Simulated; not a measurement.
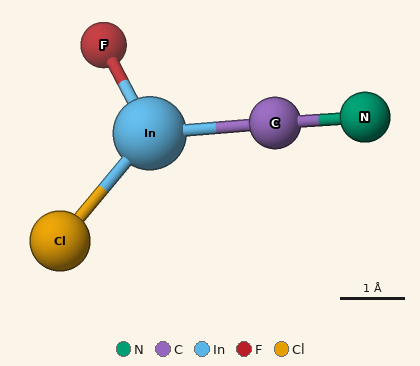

The structure as given in the input (ball-and-stick view, seen at a tilt). Sticks mark near contacts. Bond lengths as drawn: Cl–In 2.28 Å, C–In 2.08 Å, C–N 1.50 Å and F–In 1.92 Å.

Run report: CClFInN, single-point calculation

The run: single-point calculation of CClFInN, SMILES N#[C][In]([F])[Cl]. Method and program: wB97M-V/def2-SVP, RKS, core potentials def2-SVP.

A bond length was changed on purpose from its optimised value. The run did not end well.

The input:
```yaml
crystal:
  periodic: [false, false, false]
  atoms:
    - {symbol: "N", position_ang: [-1.575799, 1.651488, 1.862957]}
    - {symbol: C, position_ang: [-0.781900, 0.784400, 0.934900]}
    - {symbol: In, position_ang: [0.330400, -0.389600, -0.376400]}
    - {symbol: F, position_ang: [0.434400, -2.280900, -0.039700]}
    - {symbol: Cl, position_ang: [1.459700, 0.361000, -2.209100]}
basis:
  gaussian:
    orbitals: def2-SVP
hamiltonian:
  xc: {name: wB97M-V}
accuracy: high
output: {orbitals: {seedname: orbitals}}
```

Launched with:
```bash
dft run run.yaml --threads 1 --pin off --max-ram 3480MiB --events-out events.jsonl --progress --plain --runs-dir runs
```

The program's output:
```
Functional definition: wB97M-V
  name "wB97M-V"
  parameter omega = 0.3/bohr
  parameter cx = 0.15
  parameter cx01 = 1.007
  parameter cx10 = 0.259
  parameter css00 = 0.443
  parameter css04 = -1.437
  parameter css10 = -4.535
  parameter css20 = -3.390
  parameter css43 = 4.278
  parameter cos00 = 1.000
  parameter cos10 = 1.358
  parameter cos20 = 2.924
  parameter cos21 = -8.812
  parameter cos60 = -1.390
  parameter cos61 = 9.142
  parameter b = 6.0
  parameter c = 0.01
  gx(w, u) = 1 - cx + cx01*u + cx10*w
  gss(w, u) = css00 + css04*u^4 + css10*w + css20*w^2 + css43*w^4*u^3
  gos(w, u) = cos00 + cos10*w + (cos20 + cos21*u)*w^2 + (cos60 + cos61*u)*w^6
  exchange = spin_sum(e_x_unif_sr(omega)*gx(b97_w, b97_u_x)) + cx*exact_x_sr(omega) + exact_x_lr(omega)
  correlation = spin_sum(e_c_pw_mod_same_spin*gss(b97_w, b97_u_same))
      + integral(e_c_pw_mod_opposite_spin*gos(b97_w_opposite, b97_u_opposite)) + vv10(b, c)
1854 factors; integrals over basis functions are off by at most 9.3e-9 eV
372 factors; integrals over basis functions are off by at most 1.6e-9 eV
mean field evaluation 1: about -22920.4968 eV, gradient 5.1e1 eV
mean field evaluation 2: about -22905.0634 eV, gradient 1.0e2 eV
mean field evaluation 4: about -22926.2205 eV, gradient 5.8e0 eV
mean field evaluation 8: about -22926.3488 eV, gradient 2.0e-1 eV
mean field evaluation 16: about -22926.3490 eV, gradient 1.3e-3 eV
```

What the run reported:

| quantity | value |
| --- | --- |
| outcome | stopped at the time limit |
| hardware | 1 thread of Arm Neoverse N1, 54 GiB of memory available, shared host |
| wall time | 2.1 min |
| peak memory | 0.59 GiB |

What went wrong:

The run was cut off by its time limit, so the output is incomplete.
